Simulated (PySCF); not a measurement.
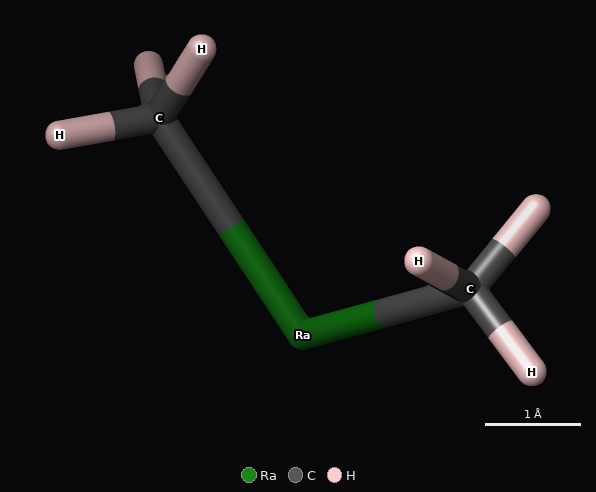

Fig. 1: The structure (stick view, seen at a tilt). Sticks mark near contacts. Bond lengths as drawn: C–H 1.12 Å and C–Ra 2.75 Å.

## Run report: C2H6Ra, single-point calculation

C2H6Ra (Ra(CH3)2), computed with RKS PBE, Ra CRENBL with ECP78, C def2-SVP, H def2-SVP; non-relativistic Hamiltonian with a scalar-relativistic core potential; density fitting (PySCF 2.14.0).

It belongs to a series of runs on one base structure; here: guess = smeared.

Input
```python
mol = gto.M(atom='''
Ra    -0.26915    -1.64360    -0.00070
C      0.02399     0.11794     2.09247
H     -0.79660     0.06536     2.84882
H      0.97210    -0.03085     2.66469
H      0.04685     1.17123     1.72737
C      0.01895     0.11417    -2.09644
H     -0.83500     0.82975    -2.17051
H      0.92820     0.74817    -1.96452
H      0.11206    -0.36416    -3.10121''',
    basis={'Ra': 'CRENBL', 'C': 'def2-SVP', 'H': 'def2-SVP'},
    ecp={'Ra': 'CRENBL'},
    charge=0, spin=0)
mf = dft.RKS(mol, xc='PBE')
mf.grids.atom_grid = (50, 194)  # f atoms: at least (60, 302), unpruned
mf = mf.density_fit()  # Ra AutoAux, C def2-universal-JKFIT, H def2-universal-JKFIT
mf.conv_tol = 1e-08; mf.max_cycle = 55
mf.kernel(dm0)
```

The script is an equivalent of the set-up of the self-consistent field. The run itself was carried out by a driver, which started from the orbitals of the step before it where there was one and computed the further properties.

Launched with:
```bash
OMP_NUM_THREADS=2 python <driver script>
```

Log
```
init E= -103.592942977829
  HOMO = -0.178973227457464  LUMO = -0.0850593401795425  gap/eV = 2.55553
cycle= 1 E= -103.659098694004  delta_E= -0.0662  |g|= 0.206  |ddm|= 0.944
  HOMO = -0.0860545072781793  LUMO = -0.0604481861377071  gap/eV = 0.69678
cycle= 2 E= -103.481880904326  delta_E= 0.177  |g|= 0.699  |ddm|= 6.55
  HOMO = -0.136185400766509  LUMO = -0.0710393064414259  gap/eV = 1.77272
cycle= 3 E= -103.67597945617  delta_E= -0.194  |g|= 0.0141  |ddm|=    5
  HOMO = -0.133953393959715  LUMO = -0.072129768493495  gap/eV = 1.68231
cycle= 4 E= -103.676008138953  delta_E= -2.87e-05  |g|= 0.0157  |ddm|= 0.255
  HOMO = -0.134122779043848  LUMO = -0.0718395770200466  gap/eV = 1.69481
cycle= 5 E= -103.676073158287  delta_E= -6.5e-05  |g|= 0.00884  |ddm|= 0.0858
  HOMO = -0.134318572871324  LUMO = -0.0717677679687316  gap/eV = 1.70209
cycle= 6 E= -103.676101260744  delta_E= -2.81e-05  |g|= 0.00187  |ddm|= 0.0391
  HOMO = -0.13456391391242  LUMO = -0.071830582927964  gap/eV = 1.70706
cycle= 7 E= -103.676102673341  delta_E= -1.41e-06  |g|= 0.000252  |ddm|= 0.0163
  HOMO = -0.134599800619496  LUMO = -0.0718500234438739  gap/eV = 1.70751
cycle= 8 E= -103.676102694743  delta_E= -2.14e-08  |g|= 3.06e-05  |ddm|= 0.0011
  HOMO = -0.134599315404248  LUMO = -0.0718492543090843  gap/eV = 1.70752
cycle= 9 E= -103.676102695081  delta_E= -3.37e-10  |g|= 6.6e-06  |ddm|= 0.000418
  HOMO = -0.134601920052379  LUMO = -0.0718502858025918  gap/eV = 1.70756
```

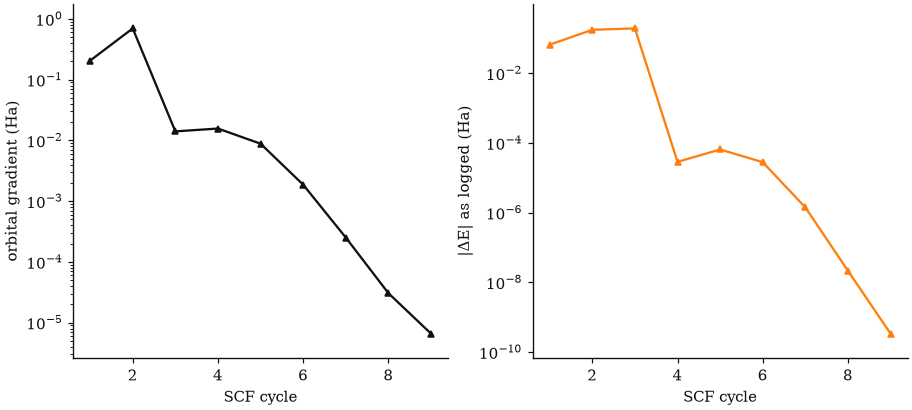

Fig. 2: Convergence of the self-consistent field: orbital gradient and size of the energy change against the SCF cycle. The residual comes down, with one marked jump up, by a factor of about 3, at step 2.

```
Extra cycle  E= -103.67610269504  delta_E= 4.03e-11  |g|= 1.29e-05  |ddm|= 8.91e-05
converged SCF energy = -103.67610269504
```

Key numbers

```json
{"quantity": "outcome", "value": "converged"}
{"quantity": "total energy", "value": "−103.676103 hartree"}
{"quantity": "HOMO", "value": "−3.66 eV"}
{"quantity": "LUMO", "value": "−1.96 eV"}
{"quantity": "largest force (length of the vector)", "value": "0.018 eV/Å"}
{"quantity": "dipole moment", "value": "5.83 D"}
{"quantity": "hardware", "value": "2 threads of Arm Neoverse V1, 24 GiB of memory available, shared host"}
{"quantity": "wall time", "value": "3.4 s (CPU time 6.8 s)"}
{"quantity": "peak memory", "value": "1.7 GiB"}
```

Remarks

Settings noted for this run: guess = smeared.
